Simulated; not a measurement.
# Ti₂CO₂: phonon dispersion

A single layer of Ti₂CO₂ with a hexagonal cell, 4.4 Å from its lowest to its highest nuclei, a = 2.977 Å in the plane. Frequencies computed with LDA by density-functional perturbation theory on 4 × 4 × 1 wavevectors. The density of states beside it is slightly smoothed.

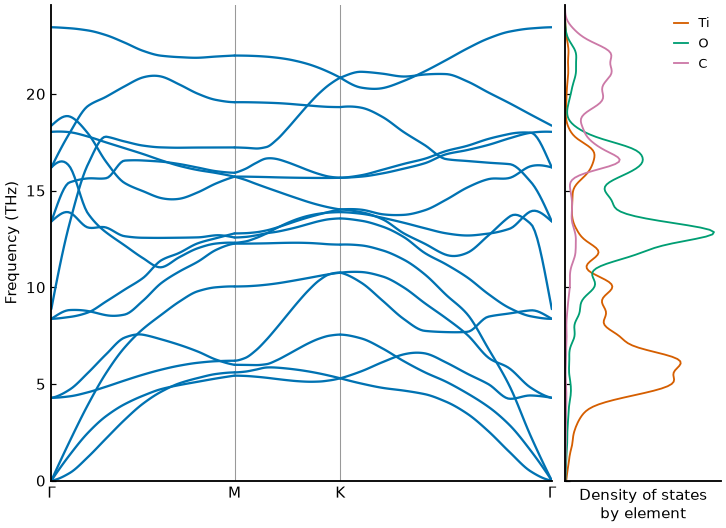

## Questions

1. What is the highest frequency on the path, in THz and in meV?
2. How many atoms does the primitive cell hold, judging by the number of branches?

## Answers

1. 23.44 THz, which is 97.0 meV.
2. Five: there are 15 branches, three for each atom.

In the lowest 30 % of the frequency range Ti has 92 % of the density of states, in the highest quarter C has 73 %.

Cost of the run (DFPT phonons, LDA, Ti2CO2, 5 atoms, k-mesh 20×20×1, cutoff 420 eV, q-mesh 4×4×1): 30 min of wall time on 4 threads of Arm Neoverse V1, shared host.
